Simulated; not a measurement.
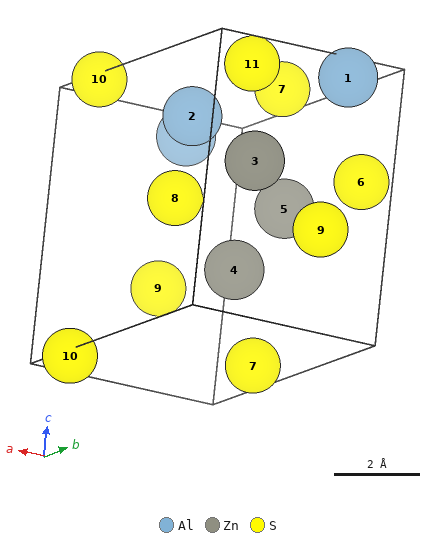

*The structure as given in the input (spheres-only view of the cell of the calculation, seen at an oblique angle; atoms are numbered from 1 in the order of the input). An atom can appear more than once, as a periodic image.*

## Al₂Zn₃S₆: geometry relaxation (part 1 of 3)

The run: geometry relaxation of Al₂Zn₃S₆ (disordered cell, 11 atoms in the cell). Method and program: DFT PBE, scalar-relativistic, plane waves, PAW, no spin polarisation.

The run did not end well. It belongs to a series of runs on one base structure; here: atoms packed at random at 1.16 times the crystal's volume, relaxed further on a centred mesh. Figures and captions count atoms from 1; the log counts them from 0 in places.

What the program printed
```
Engine: dft, aarch64-unknown-linux-gnu
Pseudopotentials: kind: paw
Pseudopotential: Al, paw, valence charge 3, recommended cutoff 420 eV (normal), Al.paw
Pseudopotential: Zn, paw, valence charge 12, recommended cutoff 420 eV (normal), Zn.paw
Pseudopotential: S, paw, valence charge 6, recommended cutoff 420 eV (normal), S.paw
Functional definition: PBE
  parameter kappa = 0.804
  parameter beta = 0.06672455060314922
  exchange = pbe_x(kappa = kappa, mu = beta*pi^2/3)
  correlation = pbe_c(beta = beta)
Crystal: 11 atoms, lattice volume = 202.622 Å³
Basis set: ecut = 420 eV, 3961 PW (Γ), exchange–correlation on 80×72×96 points (8 copies of the dense FFT grid, shifted against one another)
Bands: 50, of which v1, the nominal top of the filled ones, is band 39 counted from 1 (38 counted from 0)
Symmetry: 1 space group operations
k-points: 14 of 27 (time reversal used)
Non-local potential: Al, projectors of the file, l = 0: 2, l = 1: 2, l = 2: 1
Non-local potential: Zn, projectors of the file, l = 0: 2, l = 1: 2, l = 2: 3, l = 3: 1
Non-local potential: S, projectors of the file, l = 0: 2, l = 1: 2, l = 2: 2
PAW form: soft (Blöchl's): semilocal exchange-correlation on the pseudo side does not see the compensation charge
PAW one-centre angular grid: Al, 110 points (default); XC on 64 Gauss nodes
PAW one-centre angular grid: Zn, 590 points (default); XC on 64 Gauss nodes
PAW one-centre angular grid: S, 110 points (default); XC on 64 Gauss nodes
Initial density: superposition of atomic densities (neutral atoms: chi_scale 0, normalization atom), corrected by the library's trained network
Initial wavefunctions: pseudopotential atomic-orbital guess
Functional: x = pbe(κ = 0.804, μ = 0.2195149727645171), c = pbe(β = 0.06672455060314922)
SCF iter   1: F=—  HF=-16446.118518 eV  |F-HF|=—  |Δ(HF+E_count)|=         —  Δρ=5.68e-3  dr2=1.45e-1  ethr=1.77e-3  ⟨swp⟩=8.1  Hψ=3376  notcnv=0
preconditioner: auto → Resta (q_TF=auto, 2.327 Å⁻¹)  ε∞=6.6  [insulator: Δε(μ)=0.366 eV  Ē_g=9.773 eV  σ=0.100 eV  W_gap=0.99  n_scr=38 (ndim 8)  ℏωp=23.0 eV  f_vac=0.034  D(μ)=0.08/eV (n_scr^D=0)  ε∞_Penn≈6.6]
SCF iter   2: F=—  HF=-16446.087366 eV  |F-HF|=—  |Δ(HF+E_count)|=   3.12e-2  Δρ=3.14e-3  dr2=3.89e-2  ethr=1.86e-4  ⟨swp⟩=1.4  Hψ=818  notcnv=0  defer=1
SCF iter   3: F=—  HF=-16446.079995 eV  |F-HF|=—  |Δ(HF+E_count)|=   7.37e-3  Δρ=1.44e-3  dr2=4.20e-3  ethr=4.99e-5  ⟨swp⟩=2.1  Hψ=1036  notcnv=0  defer=1
SCF iter   4: F=—  HF=-16446.078876 eV  |F-HF|=—  |Δ(HF+E_count)|=   1.12e-3  Δρ=8.52e-4  dr2=1.11e-3  ethr=5.39e-6  ⟨swp⟩=2.0  Hψ=1104  notcnv=0  defer=1
SCF iter   5: F=—  HF=-16446.078617 eV  |F-HF|=—  |Δ(HF+E_count)|=   2.59e-4  Δρ=2.45e-4  dr2=1.85e-4  ethr=1.43e-6  ⟨swp⟩=2.1  Hψ=1037  notcnv=0  defer=7
SCF iter   6: F=—  HF=-16446.078696 eV  |F-HF|=—  |Δ(HF+E_count)|=   7.88e-5  Δρ=7.40e-5  dr2=2.21e-5  ethr=2.37e-7  ⟨swp⟩=2.8  Hψ=1191  notcnv=0  defer=8
SCF iter   7: F=—  HF=-16446.078612 eV  |F-HF|=—  |Δ(HF+E_count)|=   8.42e-5  Δρ=4.47e-5  dr2=4.15e-6  ethr=2.83e-8  ⟨swp⟩=2.0  Hψ=1161  notcnv=0  defer=35
SCF iter   8: F=—  HF=-16446.078613 eV  |F-HF|=—  |Δ(HF+E_count)|=   9.92e-7  Δρ=2.89e-5  dr2=1.27e-6  ethr=5.32e-9  ⟨swp⟩=2.0  Hψ=1109  notcnv=0  defer=35
SCF iter   9: F=—  HF=-16446.078612 eV  |F-HF|=—  |Δ(HF+E_count)|=   8.45e-8  Δρ=6.76e-6  dr2=1.65e-7  ethr=1.62e-9  ⟨swp⟩=2.0  Hψ=1104  notcnv=0  defer=35
SCF iter  10: F=-16446.078613 eV  HF=-16446.078613 eV  |F-HF|=1.23e-8  |Δ(HF+E_count)|=   1.51e-7  Δρ=2.85e-6  dr2=2.18e-8  ethr=1.28e-10  ⟨swp⟩=10.9  Hψ=2932  notcnv=0
SCF 1 converged in 10 iterations: F = -16446.078613 eV  dr2 = 2.18e-8
  greatest PAW one-centre occupation: 0.987 electrons in one spin orbital (limit 2), on the Zn atom at site 2 (counted from 0), in its partial waves of l = 2
relax step   1: F+E_penalty+E_count = -16446.07861258 eV  Δ(F+E_penalty+E_count) = +0.000e0 eV  max|allowed force component| = 1.026e0 eV/Å  Δτ_max = 0.0000 Å  P = +7.266 GPa  Ω = 202.622 Å³  (10 SCF iters, dr2 threshold 1.00e-7 eV, accepted)
Crystal: 11 atoms, lattice volume = 216.089 Å³
Basis set: ecut = 420 eV, 4247 PW (Γ), exchange–correlation on 80×72×96 points (8 copies of the dense FFT grid, shifted against one another)
Initial density: handed on by an earlier stage of this run
Initial wavefunctions: those handed on with the density
iter 1 solved again at ethr=2.18e-4 eV; its pass at ethr=3.10e-3 eV (dr2=1.70e-1 eV) is discarded
SCF iter   1: F=—  HF=-16446.922167 eV  |F-HF|=—  |Δ(HF+E_count)|=         —  Δρ=9.24e-3  dr2=1.70e-1  ethr=2.18e-4  ⟨swp⟩=1.3  Hψ=4097  notcnv=0
preconditioner: auto → Resta (q_TF=auto, 2.302 Å⁻¹)  ε∞=6.5  [insulator: Δε(μ)=0.259 eV  Ē_g=9.491 eV  σ=0.100 eV  W_gap=0.93  n_scr=40 (ndim 8)  ℏωp=22.3 eV  f_vac=0.047  D(μ)=0.63/eV (n_scr^D=0)  ε∞_Penn≈6.5]
SCF iter   2: F=—  HF=-16446.887113 eV  |F-HF|=—  |Δ(HF+E_count)|=   3.51e-2  Δρ=4.73e-3  dr2=4.03e-2  ethr=2.17e-4  ⟨swp⟩=1.3  Hψ=796  notcnv=0
SCF iter   3: F=—  HF=-16446.881193 eV  |F-HF|=—  |Δ(HF+E_count)|=   5.92e-3  Δρ=1.42e-3  dr2=3.75e-3  ethr=5.17e-5  ⟨swp⟩=2.0  Hψ=1162  notcnv=0
SCF iter   4: F=—  HF=-16446.880458 eV  |F-HF|=—  |Δ(HF+E_count)|=   7.36e-4  Δρ=8.41e-4  dr2=1.31e-3  ethr=4.81e-6  ⟨swp⟩=2.0  Hψ=1157  notcnv=0
SCF iter   5: F=—  HF=-16446.880193 eV  |F-HF|=—  |Δ(HF+E_count)|=   2.64e-4  Δρ=2.56e-4  dr2=2.22e-4  ethr=1.68e-6  ⟨swp⟩=2.2  Hψ=1098  notcnv=0
SCF iter   6: F=—  HF=-16446.880307 eV  |F-HF|=—  |Δ(HF+E_count)|=   1.13e-4  Δρ=9.73e-5  dr2=3.30e-5  ethr=2.84e-7  ⟨swp⟩=2.0  Hψ=1137  notcnv=0
SCF iter   7: F=—  HF=-16446.880330 eV  |F-HF|=—  |Δ(HF+E_count)|=   2.31e-5  Δρ=8.70e-5  dr2=1.36e-5  ethr=4.24e-8  ⟨swp⟩=2.0  Hψ=1147  notcnv=0
SCF iter   8: F=—  HF=-16446.880328 eV  |F-HF|=—  |Δ(HF+E_count)|=   1.89e-6  Δρ=2.39e-5  dr2=1.73e-6  ethr=1.75e-8  ⟨swp⟩=2.0  Hψ=1141  notcnv=0
SCF iter   9: F=-16446.880330 eV  HF=-16446.880329 eV  |F-HF|=2.95e-7  |Δ(HF+E_count)|=   1.51e-6  Δρ=7.83e-6  dr2=2.61e-7  ethr=1.41e-9  ⟨swp⟩=7.4  Hψ=3153  notcnv=0
SCF 2 converged in 9 iterations: F = -16446.880330 eV  dr2 = 2.61e-7
relax step   2: F+E_penalty+E_count = -16446.88032971 eV  Δ(F+E_penalty+E_count) = -8.017e-1 eV  max|allowed force component| = 6.032e-1 eV/Å  Δτ_max = 0.1582 Å  P = +1.860 GPa  Ω = 216.089 Å³  energy of the carried Pulay correction = -3.635e-3 eV  (9 SCF iters, dr2 threshold 1.10e-6 eV, accepted)
[... from here on the SCF iterations and repeated set-up lines of each step are left out, up to the last step ...]
SCF 3 converged in 8 iterations: F = -16447.090223 eV  dr2 = 4.81e-7
relax step   3: F+E_penalty+E_count = -16447.09022332 eV  Δ(F+E_penalty+E_count) = -2.099e-1 eV  max|allowed force component| = 3.562e-1 eV/Å  Δτ_max = 0.1385 Å  P = -0.227 GPa  Ω = 223.767 Å³  energy of the carried Pulay correction = -5.605e-3 eV  (8 SCF iters, dr2 threshold 1.10e-6 eV, accepted)
SCF 4 converged in 8 iterations: F = -16447.257130 eV  dr2 = 2.64e-7
relax step   4: F+E_penalty+E_count = -16447.25712958 eV  Δ(F+E_penalty+E_count) = -1.669e-1 eV  max|allowed force component| = 3.601e-1 eV/Å  Δτ_max = 0.2000 Å  P = +0.001 GPa  Ω = 226.016 Å³  energy of the carried Pulay correction = -6.169e-3 eV  (8 SCF iters, dr2 threshold 1.10e-6 eV, accepted)
SCF 5 converged in 8 iterations: F = -16447.216455 eV  dr2 = 6.90e-7
relax step   5: F+E_penalty+E_count = -16447.21645474 eV  Δ(F+E_penalty+E_count) = +4.067e-2 eV  max|allowed force component| = 1.111e0 eV/Å  Δτ_max = 0.1982 Å  P = +0.495 GPa  Ω = 227.772 Å³  energy of the carried Pulay correction = -6.605e-3 eV  (8 SCF iters, dr2 threshold 1.10e-6 eV, rejected (line search))
SCF 6 converged in 11 iterations: F = -16447.322962 eV  dr2 = 9.41e-10
relax step   6: F+E_penalty+E_count = -16447.32296175 eV  Δ(F+E_penalty+E_count) = -6.583e-2 eV  max|allowed force component| = 2.286e-1 eV/Å  Δτ_max = 0.0958 Å  P = -0.191 GPa  Ω = 226.649 Å³  energy of the carried Pulay correction = -6.327e-3 eV  (11 SCF iters, accepted)
SCF 7 converged in 7 iterations: F = -16447.367279 eV  dr2 = 3.32e-7
relax step   7: F+E_penalty+E_count = -16447.36727923 eV  Δ(F+E_penalty+E_count) = -4.432e-2 eV  max|allowed force component| = 1.698e-1 eV/Å  Δτ_max = 0.1000 Å  P = -0.080 GPa  Ω = 227.766 Å³  energy of the carried Pulay correction = -6.604e-3 eV  (7 SCF iters, dr2 threshold 1.10e-6 eV, accepted)
SCF 8 converged in 8 iterations: F = -16447.408812 eV  dr2 = 5.65e-7
relax step   8: F+E_penalty+E_count = -16447.40881173 eV  Δ(F+E_penalty+E_count) = -4.153e-2 eV  max|allowed force component| = 4.299e-1 eV/Å  Δτ_max = 0.1441 Å  P = +0.196 GPa  Ω = 229.495 Å³  energy of the carried Pulay correction = -7.030e-3 eV  (8 SCF iters, dr2 threshold 1.10e-6 eV, accepted)
SCF 9 converged in 9 iterations: F = -16447.477850 eV  dr2 = 2.54e-7
relax step   9: F+E_penalty+E_count = -16447.47784996 eV  Δ(F+E_penalty+E_count) = -6.904e-2 eV  max|allowed force component| = 5.051e-1 eV/Å  Δτ_max = 0.1945 Å  P = +0.389 GPa  Ω = 232.796 Å³  energy of the carried Pulay correction = -7.834e-3 eV  (9 SCF iters, dr2 threshold 1.10e-6 eV, accepted)
SCF 10 converged in 9 iterations: F = -16447.585493 eV  dr2 = 2.04e-7
relax step  10: F+E_penalty+E_count = -16447.58549282 eV  Δ(F+E_penalty+E_count) = -1.076e-1 eV  max|allowed force component| = 6.763e-1 eV/Å  Δτ_max = 0.1821 Å  P = +0.235 GPa  Ω = 235.341 Å³  energy of the carried Pulay correction = -8.445e-3 eV  (9 SCF iters, dr2 threshold 1.10e-6 eV, accepted)
SCF 11 converged in 8 iterations: F = -16447.703762 eV  dr2 = 4.20e-7
relax step  11: F+E_penalty+E_count = -16447.70376219 eV  Δ(F+E_penalty+E_count) = -1.183e-1 eV  max|allowed force component| = 4.918e-1 eV/Å  Δτ_max = 0.1899 Å  P = +0.008 GPa  Ω = 234.315 Å³  energy of the carried Pulay correction = -8.199e-3 eV  (8 SCF iters, dr2 threshold 1.10e-6 eV, accepted)
SCF 12 converged in 9 iterations: F = -16447.824902 eV  dr2 = 1.42e-7
relax step  12: F+E_penalty+E_count = -16447.82490228 eV  Δ(F+E_penalty+E_count) = -1.211e-1 eV  max|allowed force component| = 5.575e-1 eV/Å  Δτ_max = 0.1355 Å  P = -0.531 GPa  Ω = 236.708 Å³  energy of the carried Pulay correction = -8.771e-3 eV  (9 SCF iters, dr2 threshold 1.10e-6 eV, accepted)
SCF 13 converged in 8 iterations: F = -16447.886965 eV  dr2 = 5.48e-7
relax step  13: F+E_penalty+E_count = -16447.88696537 eV  Δ(F+E_penalty+E_count) = -6.206e-2 eV  max|allowed force component| = 6.873e-1 eV/Å  Δτ_max = 0.1687 Å  P = -0.568 GPa  Ω = 235.582 Å³  energy of the carried Pulay correction = -8.503e-3 eV  (8 SCF iters, dr2 threshold 1.10e-6 eV, accepted)
SCF 14 converged in 9 iterations: F = -16448.021124 eV  dr2 = 1.44e-7
relax step  14: F+E_penalty+E_count = -16448.02112423 eV  Δ(F+E_penalty+E_count) = -1.342e-1 eV  max|allowed force component| = 1.963e-1 eV/Å  Δτ_max = 0.2000 Å  P = -0.278 GPa  Ω = 231.867 Å³  energy of the carried Pulay correction = -7.609e-3 eV  (9 SCF iters, dr2 threshold 1.10e-6 eV, accepted)
SCF 15 converged in 8 iterations: F = -16448.049702 eV  dr2 = 1.54e-7
relax step  15: F+E_penalty+E_count = -16448.04970216 eV  Δ(F+E_penalty+E_count) = -2.858e-2 eV  max|allowed force component| = 4.136e-1 eV/Å  Δτ_max = 0.1234 Å  P = +0.335 GPa  Ω = 229.793 Å³  energy of the carried Pulay correction = -7.103e-3 eV  (8 SCF iters, dr2 threshold 1.10e-6 eV, accepted)
SCF 16 converged in 7 iterations: F = -16448.065465 eV  dr2 = 3.97e-7
relax step  16: F+E_penalty+E_count = -16448.06546486 eV  Δ(F+E_penalty+E_count) = -1.576e-2 eV  max|allowed force component| = 3.506e-1 eV/Å  Δτ_max = 0.0788 Å  P = +0.075 GPa  Ω = 229.163 Å³  energy of the carried Pulay correction = -6.948e-3 eV  (7 SCF iters, dr2 threshold 1.10e-6 eV, accepted)
SCF 17 converged in 8 iterations: F = -16448.082491 eV  dr2 = 5.76e-7
relax step  17: F+E_penalty+E_count = -16448.08249126 eV  Δ(F+E_penalty+E_count) = -1.703e-2 eV  max|allowed force component| = 1.113e-1 eV/Å  Δτ_max = 0.1593 Å  P = +0.044 GPa  Ω = 222.881 Å³  energy of the carried Pulay correction = -5.381e-3 eV  (8 SCF iters, dr2 threshold 1.10e-6 eV, accepted)
SCF 18 converged in 7 iterations: F = -16448.100414 eV  dr2 = 4.66e-7
relax step  18: F+E_penalty+E_count = -16448.10041416 eV  Δ(F+E_penalty+E_count) = -1.792e-2 eV  max|allowed force component| = 5.548e-2 eV/Å  Δτ_max = 0.0803 Å  P = -0.005 GPa  Ω = 225.182 Å³  energy of the carried Pulay correction = -5.961e-3 eV  (7 SCF iters, dr2 threshold 7.74e-7 eV, accepted)
SCF 19 converged in 8 iterations: F = -16448.093925 eV  dr2 = 7.33e-8
relax step  19: F+E_penalty+E_count = -16448.09392477 eV  Δ(F+E_penalty+E_count) = +6.489e-3 eV  max|allowed force component| = 1.626e-1 eV/Å  Δτ_max = 0.0490 Å  P = -0.004 GPa  Ω = 225.299 Å³  energy of the carried Pulay correction = -5.990e-3 eV  (8 SCF iters, dr2 threshold 1.92e-7 eV, rejected (line search))
SCF 20 converged in 10 iterations: F = -16448.104130 eV  dr2 = 1.04e-9
relax step  20: F+E_penalty+E_count = -16448.10413015 eV  Δ(F+E_penalty+E_count) = -3.716e-3 eV  max|allowed force component| = 4.677e-2 eV/Å  Δτ_max = 0.0263 Å  P = +0.017 GPa  Ω = 224.986 Å³  energy of the carried Pulay correction = -5.911e-3 eV  (10 SCF iters, accepted)
SCF 21 converged in 7 iterations: F = -16448.106212 eV  dr2 = 4.81e-8
relax step  21: F+E_penalty+E_count = -16448.10621154 eV  Δ(F+E_penalty+E_count) = -2.081e-3 eV  max|allowed force component| = 4.420e-2 eV/Å  Δτ_max = 0.0377 Å  P = +0.027 GPa  Ω = 224.248 Å³  energy of the carried Pulay correction = -5.726e-3 eV  (7 SCF iters, dr2 threshold 1.37e-7 eV, accepted)
SCF 22 converged in 9 iterations: F = -16448.112005 eV  dr2 = 1.25e-8
relax step  22: F+E_penalty+E_count = -16448.11200489 eV  Δ(F+E_penalty+E_count) = -5.793e-3 eV  max|allowed force component| = 7.791e-2 eV/Å  Δτ_max = 0.0846 Å  P = +0.080 GPa  Ω = 222.695 Å³  energy of the carried Pulay correction = -5.334e-3 eV  (9 SCF iters, dr2 threshold 1.22e-7 eV, accepted)
SCF 23 converged in 8 iterations: F = -16448.135070 eV  dr2 = 2.21e-7
relax step  23: F+E_penalty+E_count = -16448.13507022 eV  Δ(F+E_penalty+E_count) = -2.307e-2 eV  max|allowed force component| = 2.924e-1 eV/Å  Δτ_max = 0.1430 Å  P = +0.369 GPa  Ω = 220.047 Å³  energy of the carried Pulay correction = -4.659e-3 eV  (8 SCF iters, dr2 threshold 3.79e-7 eV, accepted)
SCF 24 converged in 9 iterations: F = -16448.215709 eV  dr2 = 1.18e-7
relax step  24: F+E_penalty+E_count = -16448.21570861 eV  Δ(F+E_penalty+E_count) = -8.064e-2 eV  max|allowed force component| = 8.070e-1 eV/Å  Δτ_max = 0.1616 Å  P = +0.631 GPa  Ω = 220.016 Å³  energy of the carried Pulay correction = -4.652e-3 eV  (9 SCF iters, dr2 threshold 1.10e-6 eV, accepted)
Crystal: 11 atoms, lattice volume = 228.583 Å³
Basis set: ecut = 420 eV, 4453 PW (Γ), exchange–correlation on 80×72×96 points (8 copies of the dense FFT grid, shifted against one another)
iter 1 solved again at ethr=2.29e-4 eV; its pass at ethr=3.10e-3 eV (dr2=1.78e-1 eV) is discarded
```

Timing: the PBE cell relaxation behind this (11 atoms in its input) lasted 8.7 min of wall time on 2 threads of Arm Neoverse N1, with a peak memory of 0.59 GiB. Launch command: `dft run input.yaml --threads 2 --pin off --max-ram 4096MiB --backend cpu --events-out ev --progress --plain --runs-dir out`. The host was shared with other jobs. The program was a development build.
